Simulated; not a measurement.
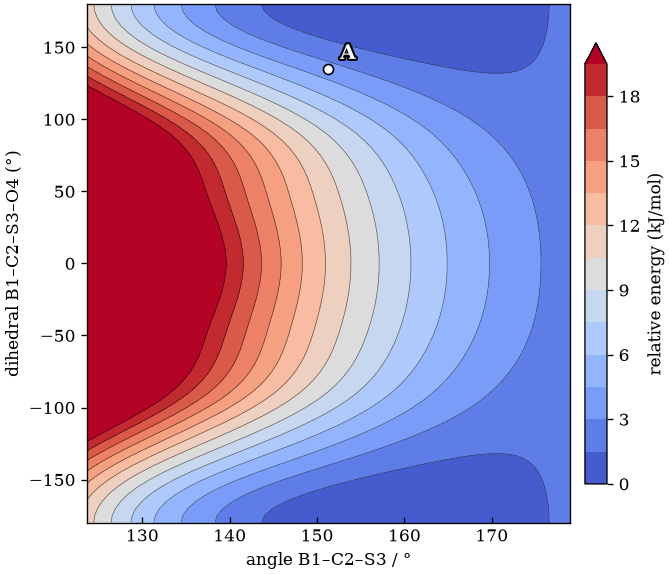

CBOS, SMILES B#CS[O], spin multiplicity 2. Coordinates scanned: (1) angle B1–C2–S3; (2) dihedral B1–C2–S3–O4. Nothing is relaxed (all other coordinates rigid). Grid: 7 × 8 points; 35 points were computed and 21 follow by symmetry. Points are written as (first, second). Energies: kJ/mol, counted from the relaxed molecule at the same level. Level of theory: UKS r2SCAN-D4/def2-TZVP.

In the figure: filled contours, one colour for all values above the top of the scale, the point A. Between grid points the surface is interpolated.

> Is A at rest? If not, where is it pushed?

A, at (151.3°, 135°), is not a stationary point. The computed force is 0.24 kJ/mol for each degree towards larger values of angle B1–C2–S3 and 0.12 kJ/mol for each degree towards larger values of dihedral B1–C2–S3–O4.

Time and hardware: the run behind this (4 atoms in its input) needed 9.6 min on one thread of Arm Neoverse V1. The host was shared, and the program was a development build.
